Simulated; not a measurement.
# Geometry relaxation, with input and output: CH4FSi (charge +1)

System: CH4FSi, charge +1.
Method: B3LYP/def2-SVP, RKS.

The geometry comes from this level: PBE0-D4/def2-TZVP. Figures and captions count atoms from 1; the log counts them from 0 in places.

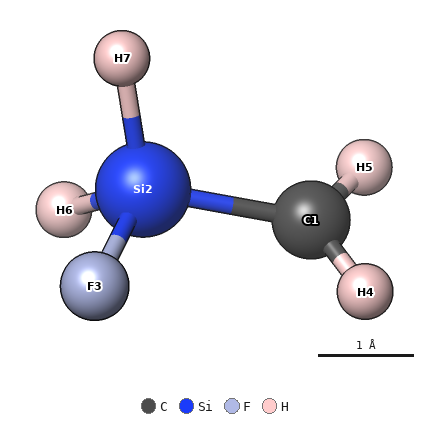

*The structure as given in the input (ball-and-stick view, seen at a tilt; atoms are numbered from 1 in the order of the input).*

Bond lengths as drawn: C–H 1.09 Å, C–Si 1.83 Å, F–Si 1.60 Å and H–Si 1.49 Å.

The input:
```yaml
crystal:
  periodic: [false, false, false]
  atoms:
    - symbol: C
      position_ang: [-0.871900, 0.281100, -0.615800]
    - symbol: Si
      position_ang: [0.588600, -0.157300, 0.392500]
    - symbol: F
      position_ang: [0.652600, -1.749500, 0.550500]
    - symbol: H
      position_ang: [-1.536000, -0.466000, -1.038500]
    - symbol: H
      position_ang: [-1.136000, 1.310700, -0.837900]
    - symbol: H
      position_ang: [0.509900, 0.430600, 1.755300]
    - symbol: H
      position_ang: [1.854000, 0.282500, -0.251700]
basis:
  gaussian: {orbitals: def2-SVP}
hamiltonian: {xc: {name: B3LYP}}
relax: {}
magnetization: {spin_polarized: false}
total_charge: 1
```

Launched with:
```bash
dft run run.yaml --threads 1 --pin off --max-ram 3480MiB --events-out events.jsonl --progress --plain --runs-dir runs
```

Output:
```
The last accepted step is kept in runs//last_step.txt (removed where the run ends without a failure and the disk answers)
Functional definition: B3LYP
  name "B3LYP"
  parameter a0 = 0.2
  parameter ax = 0.72
  parameter ac = 0.81
  exchange = (1 - a0 - ax)*slater_x + ax*b88_x + a0*exact_x
  correlation = (1 - ac)*vwn_rpa_c + ac*lyp_c
691 factors; integrals over basis functions are off by at most 4.6e-4 eV
mean field evaluation 1: about -11673.5662 eV, gradient 7.0e1 eV
mean field evaluation 2: about -11596.8215 eV, gradient 1.8e2 eV
mean field evaluation 4: about -11681.1308 eV, gradient 1.6e1 eV
mean field evaluation 8: about -11682.0356 eV, gradient 1.2e-1 eV
mean field -11682.03567375 eV, -429.3068926422 hartree, gradient 4.5e-5 eV, S^2 0.000000; 0 other end points of the search recorded, 0 dependent functions left out
the calculation of the forces begins
reference -11682.03586478 eV, -429.3068996625 hartree; 16, 16 occupied and 50, 50 virtual orbitals, 691 factors
relax step   1: F+E_penalty+E_count = -11682.03567375 eV  Δ(F+E_penalty+E_count) = +0.000e0 eV  max|allowed force component| = 1.565e0 eV/Å  Δτ_max = 0.0000 Å  (25 SCF iters, accepted)
these checks for a lower state are left out or cut short: starts, cluster_reference, orbital_swaps, neighbouring_geometries, increment
691 factors; integrals over basis functions are off by at most 4.7e-4 eV
mean field evaluation 16: about -11682.1842 eV, gradient 3.9e0 eV
mean field -11682.22413040 eV, -429.3138182964 hartree, gradient 2.4e-5 eV, S^2 0.000000; 0 other end points of the search recorded, 0 dependent functions left out
[... from here on the field's lines of each further geometry are left out, up to the last ...]
relax step   2: F+E_penalty+E_count = -11682.22413040 eV  Δ(F+E_penalty+E_count) = -1.885e-1 eV  max|allowed force component| = 9.175e-1 eV/Å  Δτ_max = 0.1155 Å  (27 SCF iters, accepted)
relax step   3: F+E_penalty+E_count = -11682.23420496 eV  Δ(F+E_penalty+E_count) = -1.007e-2 eV  max|allowed force component| = 7.765e-1 eV/Å  Δτ_max = 0.0686 Å  (29 SCF iters, accepted)
relax step   4: F+E_penalty+E_count = -11682.23377728 eV  Δ(F+E_penalty+E_count) = +4.277e-4 eV  max|allowed force component| = 1.733e-1 eV/Å  Δτ_max = 0.1374 Å  (28 SCF iters, rejected (line search))
relax step   5: F+E_penalty+E_count = -11682.23700281 eV  Δ(F+E_penalty+E_count) = -2.798e-3 eV  max|allowed force component| = 8.925e-1 eV/Å  Δτ_max = 0.0687 Å  (29 SCF iters, accepted)
relax step   6: F+E_penalty+E_count = -11682.26509737 eV  Δ(F+E_penalty+E_count) = -2.809e-2 eV  max|allowed force component| = 1.091e-1 eV/Å  Δτ_max = 0.0671 Å  (25 SCF iters, accepted)
relax step   7: F+E_penalty+E_count = -11682.27896885 eV  Δ(F+E_penalty+E_count) = -1.387e-2 eV  max|allowed force component| = 3.774e-1 eV/Å  Δτ_max = 0.1436 Å  (29 SCF iters, accepted)
relax step   8: F+E_penalty+E_count = -11682.34393609 eV  Δ(F+E_penalty+E_count) = -6.497e-2 eV  max|allowed force component| = 4.809e-1 eV/Å  Δτ_max = 0.2000 Å  (29 SCF iters, accepted)
relax step   9: F+E_penalty+E_count = -11682.46014863 eV  Δ(F+E_penalty+E_count) = -1.162e-1 eV  max|allowed force component| = 6.628e-1 eV/Å  Δτ_max = 0.2000 Å  (28 SCF iters, accepted)
relax step  10: F+E_penalty+E_count = -11682.68860837 eV  Δ(F+E_penalty+E_count) = -2.285e-1 eV  max|allowed force component| = 1.004e0 eV/Å  Δτ_max = 0.1950 Å  (28 SCF iters, accepted)
relax step  11: F+E_penalty+E_count = -11683.12804797 eV  Δ(F+E_penalty+E_count) = -4.394e-1 eV  max|allowed force component| = 1.905e0 eV/Å  Δτ_max = 0.1956 Å  (28 SCF iters, accepted)
relax step  12: F+E_penalty+E_count = -11683.97048581 eV  Δ(F+E_penalty+E_count) = -8.424e-1 eV  max|allowed force component| = 1.659e0 eV/Å  Δτ_max = 0.1950 Å  (28 SCF iters, accepted)
relax step  13: F+E_penalty+E_count = -11684.33505459 eV  Δ(F+E_penalty+E_count) = -3.646e-1 eV  max|allowed force component| = 1.951e0 eV/Å  Δτ_max = 0.1904 Å  (28 SCF iters, accepted)
relax step  14: F+E_penalty+E_count = -11684.43403013 eV  Δ(F+E_penalty+E_count) = -9.898e-2 eV  max|allowed force component| = 2.514e0 eV/Å  Δτ_max = 0.1948 Å  (28 SCF iters, accepted)
relax step  15: F+E_penalty+E_count = -11684.65267270 eV  Δ(F+E_penalty+E_count) = -2.186e-1 eV  max|allowed force component| = 8.180e-1 eV/Å  Δτ_max = 0.2000 Å  (27 SCF iters, accepted)
relax step  16: F+E_penalty+E_count = -11684.67393982 eV  Δ(F+E_penalty+E_count) = -2.127e-2 eV  max|allowed force component| = 5.237e-1 eV/Å  Δτ_max = 0.1396 Å  (27 SCF iters, accepted)
relax step  17: F+E_penalty+E_count = -11684.69152890 eV  Δ(F+E_penalty+E_count) = -1.759e-2 eV  max|allowed force component| = 4.458e-1 eV/Å  Δτ_max = 0.0677 Å  (24 SCF iters, accepted)
relax step  18: F+E_penalty+E_count = -11684.70305569 eV  Δ(F+E_penalty+E_count) = -1.153e-2 eV  max|allowed force component| = 1.776e-1 eV/Å  Δτ_max = 0.0752 Å  (23 SCF iters, accepted)
relax step  19: F+E_penalty+E_count = -11684.70334605 eV  Δ(F+E_penalty+E_count) = -2.904e-4 eV  max|allowed force component| = 9.218e-2 eV/Å  Δτ_max = 0.0241 Å  (24 SCF iters, accepted)
relax step  20: F+E_penalty+E_count = -11684.70414190 eV  Δ(F+E_penalty+E_count) = -7.959e-4 eV  max|allowed force component| = 7.789e-2 eV/Å  Δτ_max = 0.0456 Å  (23 SCF iters, accepted)
relax step  21: F+E_penalty+E_count = -11684.70515530 eV  Δ(F+E_penalty+E_count) = -1.013e-3 eV  max|allowed force component| = 5.860e-2 eV/Å  Δτ_max = 0.0403 Å  (23 SCF iters, accepted)
relax step  22: F+E_penalty+E_count = -11684.69961490 eV  Δ(F+E_penalty+E_count) = +5.540e-3 eV  max|allowed force component| = 3.971e-1 eV/Å  Δτ_max = 0.1697 Å  (27 SCF iters, rejected (line search))
relax step  23: F+E_penalty+E_count = -11684.70450019 eV  Δ(F+E_penalty+E_count) = +6.551e-4 eV  max|allowed force component| = 8.569e-2 eV/Å  Δτ_max = 0.0235 Å  (24 SCF iters, rejected (line search))
relax step  24: F+E_penalty+E_count = -11684.70547921 eV  Δ(F+E_penalty+E_count) = -3.239e-4 eV  max|allowed force component| = 1.604e-2 eV/Å  Δτ_max = 0.0112 Å  (23 SCF iters, accepted)
relax step  25: F+E_penalty+E_count = -11684.70616483 eV  Δ(F+E_penalty+E_count) = -6.856e-4 eV  max|allowed force component| = 7.858e-2 eV/Å  Δτ_max = 0.0771 Å  (23 SCF iters, accepted)
relax step  26: F+E_penalty+E_count = -11684.70441013 eV  Δ(F+E_penalty+E_count) = +1.755e-3 eV  max|allowed force component| = 1.885e-1 eV/Å  Δτ_max = 0.0674 Å  (23 SCF iters, rejected (line search))
relax step  27: F+E_penalty+E_count = -11684.70710131 eV  Δ(F+E_penalty+E_count) = -9.365e-4 eV  max|allowed force component| = 2.952e-2 eV/Å  Δτ_max = 0.0336 Å  (23 SCF iters, accepted)
relax step  28: F+E_penalty+E_count = -11684.70752311 eV  Δ(F+E_penalty+E_count) = -4.218e-4 eV  max|allowed force component| = 9.194e-2 eV/Å  Δτ_max = 0.0577 Å  (23 SCF iters, accepted)
relax step  29: F+E_penalty+E_count = -11684.70773489 eV  Δ(F+E_penalty+E_count) = -2.118e-4 eV  max|allowed force component| = 8.365e-2 eV/Å  Δτ_max = 0.0213 Å  (22 SCF iters, accepted)
relax step  30: F+E_penalty+E_count = -11684.70815574 eV  Δ(F+E_penalty+E_count) = -4.208e-4 eV  max|allowed force component| = 7.557e-2 eV/Å  Δτ_max = 0.0448 Å  (23 SCF iters, accepted)
relax step  31: F+E_penalty+E_count = -11684.70829673 eV  Δ(F+E_penalty+E_count) = -1.410e-4 eV  max|allowed force component| = 1.048e-1 eV/Å  Δτ_max = 0.0486 Å  (23 SCF iters, accepted)
relax step  32: F+E_penalty+E_count = -11684.70816364 eV  Δ(F+E_penalty+E_count) = +1.331e-4 eV  max|allowed force component| = 6.767e-2 eV/Å  Δτ_max = 0.0203 Å  (22 SCF iters, rejected (line search))
relax step  33: F+E_penalty+E_count = -11684.70851684 eV  Δ(F+E_penalty+E_count) = -2.201e-4 eV  max|allowed force component| = 1.993e-2 eV/Å  Δτ_max = 0.0102 Å  (23 SCF iters, accepted)
relax step  34: F+E_penalty+E_count = -11684.70856052 eV  Δ(F+E_penalty+E_count) = -4.368e-5 eV  max|allowed force component| = 1.271e-2 eV/Å  Δτ_max = 0.0111 Å  (23 SCF iters, accepted)
the calculation of the forces begins
reference -11684.70877624 eV, -429.4051273469 hartree; 16, 16 occupied and 50, 50 virtual orbitals, 691 factors
relax step  35: F+E_penalty+E_count = -11684.70858322 eV  Δ(F+E_penalty+E_count) = -2.270e-5 eV  max|allowed force component| = 9.638e-3 eV/Å  Δτ_max = 0.0160 Å  (23 SCF iters, accepted)
691 factors; integrals over basis functions are off by at most 9.6e-4 eV
mean field evaluation 224: about -11684.7086 eV, gradient 1.9e-4 eV
```

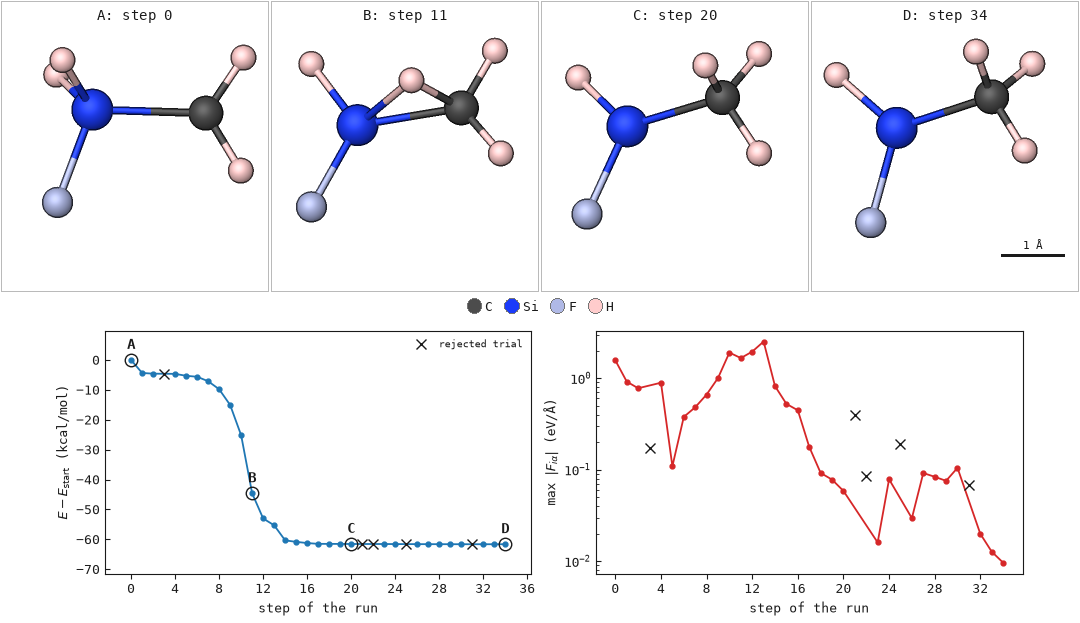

*Frames of the relaxation (ball-and-stick view, seen at a tilt) above the curves, on which the letters mark them (the first geometry is step 0 here and step 1 in the log).*

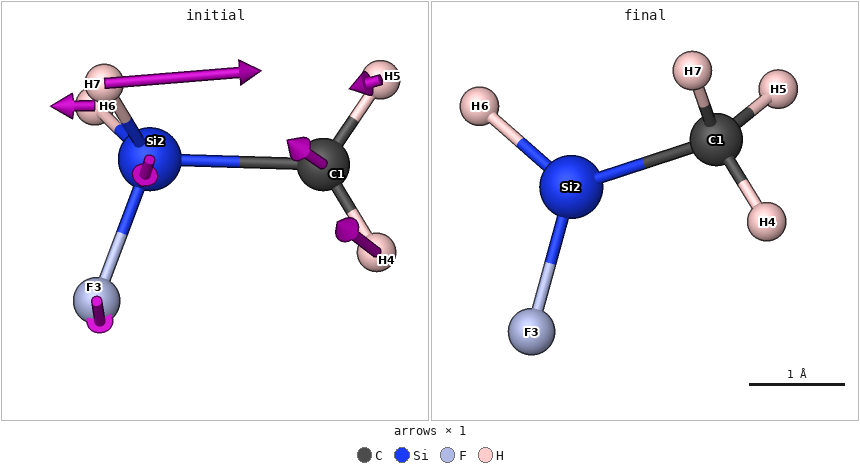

*Before (left) and after (right) the relaxation, at one scale (ball-and-stick view, seen at a tilt). The pink arrows give the displacements, at true length.*

The atom that moves furthest after the best rigid fit is H7 (1.67 Å). Largest moves by element: H 1.67 Å, F 0.74 Å, C 0.64 Å, Si 0.56 Å. Among the contacts that change: C1–H7 2.750 → 1.108 Å, Si2–H7 1.486 → 2.411 Å, Si2–F3 1.601 → 1.579 Å, C1–H5 1.086 → 1.108 Å. New bonds form: C1–H7 (2.75 → 1.11 Å). Bonds break: Si2–H7 (1.49 → 2.41 Å). Among the angles that change: C1–Si2–H6 111.6° → 128.2°, Si2–C1–H5 122.3° → 109.0°, Si2–C1–H4 122.6° → 111.7°. After 34 geometry steps the energy has fallen by 61.6 kcal/mol. The largest force component goes from 1.6 to 0.0096 eV/Å. The line search rejected the trial steps at points 3, 21, 22, 25, 31 (counted from 0) and went back. (Atoms are counted from 1 in the order of the input.)

```
mean field -11684.70858322 eV, -429.4051202533 hartree, gradient 2.1e-5 eV, S^2 0.000000; 1 other end points of the search recorded, 0 dependent functions left out
the calculation of the forces begins
reference -11684.70877624 eV, -429.4051273469 hartree; 16, 16 occupied and 50, 50 virtual orbitals, 691 factors
Total energy: -11684.70877624 eV, -429.4051273469 hartree
Atom 0 at    -0.304514     0.323250    -0.732173 Å, force     0.002675     0.005687    -0.002292 eV/Å
Atom 1 at     0.364790    -0.343090     0.815284 Å, force     0.000336    -0.006572     0.004607 eV/Å
Atom 2 at     0.340606    -1.902042     1.065782 Å, force     0.000379     0.009638    -0.001165 eV/Å
Atom 3 at    -0.706147    -0.473149    -1.378532 Å, force     0.000005     0.003886     0.001613 eV/Å
Atom 4 at    -1.096410     1.060414    -0.494801 Å, force     0.004247    -0.005862    -0.004171 eV/Å
Atom 5 at     0.964685     0.392911     1.940393 Å, force    -0.000191    -0.003251    -0.001025 eV/Å
Atom 6 at     0.498190     0.873806    -1.261554 Å, force    -0.007451    -0.003526     0.002433 eV/Å
Dipole moment:     0.025330     0.666245    -0.077822 e Å
```

Trajectory as extended XYZ (Å, eV, eV/Å), 14 of the 35 frames kept, from step=1 to step=35:
```
7
Properties=species:S:1:pos:R:3:forces:R:3 step=1 energy=-11682.03567
C    -0.8719    0.2811   -0.6158   -0.0934   0.4099  -0.1230
Si    0.5886   -0.1573    0.3925    1.5651  -1.3053   1.1773
F     0.6526   -1.7495    0.5505   -0.2048  -0.0943  -0.1328
H    -1.5360   -0.4660   -1.0385   -0.4806  -0.4512  -0.2888
H    -1.1360    1.3107   -0.8379   -0.2303   0.6101  -0.1890
H     0.5099    0.4306    1.7553   -0.4364   0.4216   0.0254
H     1.8540    0.2825   -0.2517   -0.1198   0.4091  -0.4690
7
Properties=species:S:1:pos:R:3:forces:R:3 step=4 energy=-11682.23378 accepted=F
C    -0.8439    0.2669   -0.5855    0.0804   0.1523  -0.0202
Si    0.6413   -0.2444    0.4751    0.1733   0.1302   0.0144
F     0.7650   -1.8312    0.5639   -0.0733  -0.0320   0.0164
H    -1.6311   -0.3924   -0.9820   -0.0853  -0.1388  -0.1038
H    -0.9419    1.3172   -0.9251   -0.0787  -0.0334   0.1616
H     0.3746    0.4258    1.7838   -0.0308   0.0151  -0.1138
H     1.6972    0.3902   -0.3758    0.0144  -0.0933   0.0453
7
Properties=species:S:1:pos:R:3:forces:R:3 step=6 energy=-11682.26510
C    -0.8389    0.2711   -0.5889    0.0232   0.0296  -0.0115
Si    0.6448   -0.2342    0.4814   -0.0621  -0.0016   0.1091
F     0.6889   -1.8225    0.6187    0.0174  -0.0255  -0.0108
H    -1.5025   -0.4245   -1.1360    0.0114  -0.0027  -0.0060
H    -1.0733    1.3368   -0.7709    0.0109  -0.0129   0.0052
H     0.4396    0.4813    1.7683    0.0112  -0.0027  -0.0323
H     1.7026    0.3240   -0.4183   -0.0120   0.0159  -0.0536
7
Properties=species:S:1:pos:R:3:forces:R:3 step=9 energy=-11682.46015
C    -0.8091    0.2499   -0.5540    0.4533   0.0898  -0.5249
Si    0.5198   -0.2653    0.6176   -0.6628  -0.2811   0.4582
F     0.7116   -1.8427    0.7403    0.1110   0.1923  -0.0520
H    -1.2171   -0.3739   -1.3959    0.3426   0.2589   0.5030
H    -0.9971    1.3386   -0.6889   -0.0155  -0.2551   0.0951
H     0.6433    0.4972    1.8798    0.1451  -0.0593  -0.2272
H     1.2098    0.3282   -0.6444   -0.3737   0.0546  -0.2521
7
Properties=species:S:1:pos:R:3:forces:R:3 step=11 energy=-11683.12805
C    -0.7235    0.2526   -0.5599    1.9054   0.1779  -0.7260
Si    0.4066   -0.3107    0.7140   -1.1017  -0.6095   0.6091
F     0.7584   -1.8610    0.7735    0.0897   0.3971  -0.0425
H    -1.0319   -0.3340   -1.4641    0.2230   0.1395   0.6630
H    -0.9211    1.3426   -0.6512   -0.0140  -0.3091   0.2052
H     0.7407    0.5125    1.8841    0.2181  -0.0436  -0.1277
H     0.8321    0.3300   -0.7421   -1.3206   0.2478  -0.5811
7
Properties=species:S:1:pos:R:3:forces:R:3 step=14 energy=-11684.43403
C    -0.4079    0.3133   -0.6568   -0.2786   0.0132  -0.3140
Si    0.2777   -0.3529    0.8697   -0.8991  -1.8094  -2.5144
F     0.7375   -1.8712    0.8803   -0.1688   0.3182   0.1804
H    -0.9463   -0.3715   -1.3510    0.1919   0.1489   0.4231
H    -0.9254    1.2927   -0.5634    0.1436  -0.3243   0.1106
H     0.7372    0.4077    1.8922    0.9581   1.4731   2.4315
H     0.5884    0.5140   -1.1167    0.0530   0.1803  -0.3172
7
Properties=species:S:1:pos:R:3:forces:R:3 step=17 energy=-11684.69153
C    -0.3310    0.3371   -0.7196    0.4305   0.0018   0.3915
Si    0.3346   -0.3362    0.8280    0.0446   0.0935   0.1424
F     0.7652   -1.8548    0.8741   -0.0192  -0.0040  -0.0015
H    -0.9909   -0.3749   -1.2044   -0.3722  -0.4458  -0.3113
H    -0.8412    1.2831   -0.5425   -0.2084   0.3971   0.0770
H     0.5981    0.3597    2.1074   -0.0297  -0.0819  -0.1212
H     0.5264    0.5181   -1.3886    0.1543   0.0392  -0.1769
7
Properties=species:S:1:pos:R:3:forces:R:3 step=19 energy=-11684.70335
C    -0.3190    0.3393   -0.7184    0.0116  -0.0018  -0.0602
Si    0.3522   -0.3299    0.8266   -0.0323  -0.0265   0.0922
F     0.7047   -1.8683    0.8983    0.0066   0.0209  -0.0185
H    -0.9571   -0.4089   -1.2212    0.0168   0.0005   0.0085
H    -0.8795    1.2703   -0.5304    0.0045   0.0103   0.0073
H     0.6342    0.3579    2.1001    0.0128  -0.0036  -0.0542
H     0.5256    0.5716   -1.4006   -0.0199   0.0002   0.0250
7
Properties=species:S:1:pos:R:3:forces:R:3 step=22 energy=-11684.69961 accepted=F
C    -0.3212    0.3249   -0.7230    0.0216   0.0633  -0.3065
Si    0.3518   -0.3515    0.8177    0.0865  -0.2146   0.1914
F     0.4921   -1.9220    1.0094   -0.0438   0.3971  -0.0620
H    -0.8140   -0.4541   -1.3420    0.1035   0.2087   0.1607
H    -1.0199    1.1602   -0.4924    0.1377  -0.1977  -0.0550
H     0.8412    0.4113    1.9889   -0.0419  -0.1285  -0.1096
H     0.5311    0.7632   -1.3042   -0.2636  -0.1283   0.1811
7
Properties=species:S:1:pos:R:3:forces:R:3 step=25 energy=-11684.70616
C    -0.3227    0.3279   -0.7205    0.0405   0.0567  -0.0639
Si    0.3525   -0.3387    0.8240   -0.0298  -0.0546   0.0454
F     0.5581   -1.9002    0.9607    0.0005   0.0786   0.0037
H    -0.8604   -0.4419   -1.2993    0.0269   0.0053   0.0257
H    -0.9761    1.1955   -0.5130    0.0234  -0.0314   0.0067
H     0.7781    0.3929    2.0318    0.0025  -0.0349  -0.0438
H     0.5318    0.6968   -1.3294   -0.0640  -0.0197   0.0262
7
Properties=species:S:1:pos:R:3:forces:R:3 step=27 energy=-11684.70710
C    -0.3184    0.3299   -0.7230   -0.0064  -0.0040  -0.0126
Si    0.3521   -0.3372    0.8236    0.0072  -0.0295   0.0141
F     0.5271   -1.9000    0.9738   -0.0058   0.0262  -0.0018
H    -0.8359   -0.4506   -1.3044    0.0027   0.0019  -0.0001
H    -0.9940    1.1782   -0.5114    0.0008  -0.0004   0.0041
H     0.8046    0.3890    2.0219    0.0002   0.0016  -0.0082
H     0.5258    0.7227   -1.3261    0.0012   0.0043   0.0045
7
Properties=species:S:1:pos:R:3:forces:R:3 step=30 energy=-11684.70816
C    -0.3104    0.3263   -0.7285   -0.0038   0.0070  -0.0140
Si    0.3603   -0.3393    0.8191    0.0029  -0.0733   0.0174
F     0.4150   -1.9056    1.0260   -0.0013   0.0756  -0.0067
H    -0.7587   -0.4682   -1.3470    0.0048   0.0144   0.0061
H    -1.0572    1.1111   -0.5009    0.0148  -0.0146  -0.0046
H     0.9007    0.3933    1.9768   -0.0026  -0.0032  -0.0136
H     0.5115    0.8145   -1.2911   -0.0149  -0.0059   0.0155
7
Properties=species:S:1:pos:R:3:forces:R:3 step=32 energy=-11684.70816 accepted=F
C    -0.3046    0.3243   -0.7321    0.0234   0.0177  -0.0140
Si    0.3705   -0.3419    0.8135   -0.0583  -0.0533   0.0406
F     0.3534   -1.9036    1.0567    0.0183   0.0677  -0.0139
H    -0.7176   -0.4743   -1.3692    0.0041   0.0170   0.0020
H    -1.0876    1.0715   -0.4936    0.0238  -0.0260  -0.0035
H     0.9473    0.3934    1.9518    0.0157  -0.0097  -0.0189
H     0.4999    0.8627   -1.2727   -0.0272  -0.0133   0.0077
7
Properties=species:S:1:pos:R:3:forces:R:3 step=35 energy=-11684.70858
C    -0.3045    0.3232   -0.7322    0.0027   0.0057  -0.0023
Si    0.3648   -0.3431    0.8153    0.0003  -0.0066   0.0046
F     0.3406   -1.9020    1.0658    0.0004   0.0096  -0.0012
H    -0.7061   -0.4731   -1.3785    0.0000   0.0039   0.0016
H    -1.0964    1.0604   -0.4948    0.0042  -0.0059  -0.0042
H     0.9647    0.3929    1.9404   -0.0002  -0.0033  -0.0010
H     0.4982    0.8738   -1.2616   -0.0075  -0.0035   0.0024
```

Key numbers:

- outcome: converged
- total energy: −429.405127 hartree
- basis functions: 66
- largest force: 0.010 eV/Å
- SCF solution under orbital rotations: stable
- hardware: 1 thread of Arm Neoverse V1, 24 GiB of memory available, shared host
- wall time: 65 s
- peak memory: 0.13 GiB
